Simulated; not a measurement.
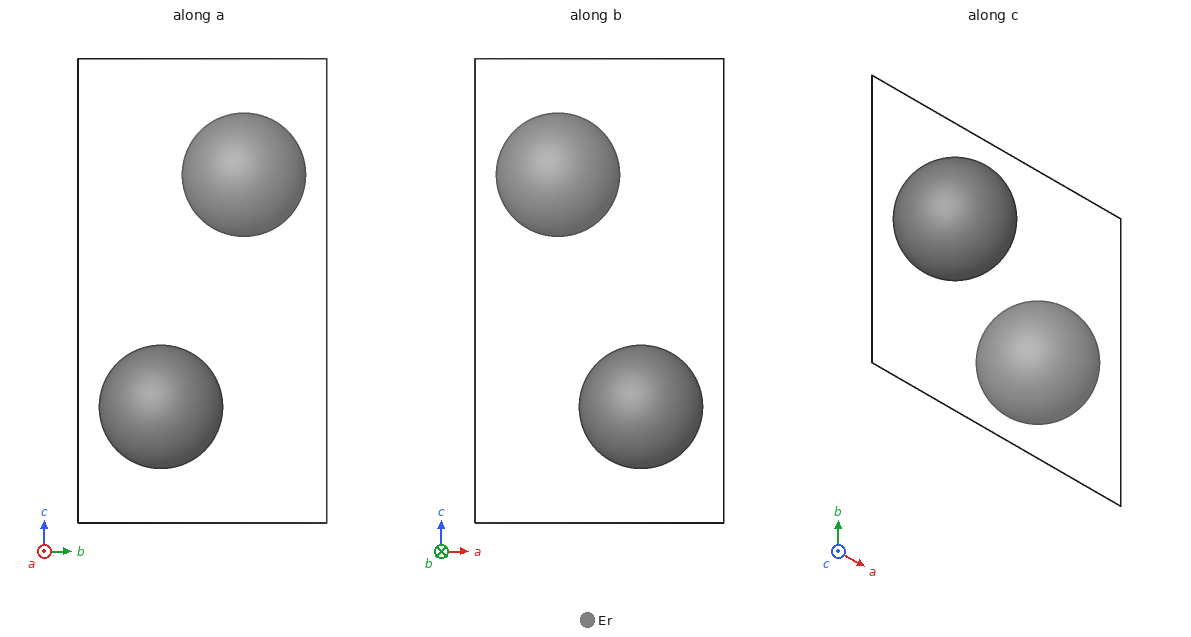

Shown here is a spheres-only view of the crystal, taken along the a axis, along the b axis and along the c axis. Thin lines show the conventional unit cell, with boundary atoms drawn in all their periodic places.

Lattice parameters: a = 3.594 Å, b = 3.594 Å, c = 5.806 Å, α = 90.00°, β = 90.00°, γ = 120.00°.

### Express the structure as a table of Wyckoff sites.

Space group P6_3/mmc (No. 194).
| atom | site | x | y | z |
| --- | --- | --- | --- | --- |
| Er | 2d | 0.3333 | 0.6667 | 0.7500 |

The initial geometry was the standard structure of this element. The cell was then strained or its atoms displaced on purpose. It was relaxed at fixed volume with DFT r2SCAN, scalar-relativistic, plane waves, PAW.

A run of the r2SCAN fixed-volume relaxation behind this (2 atoms in its input) took 1.8 min (wall time) on 2 threads (processor not recorded). The program was a development build.
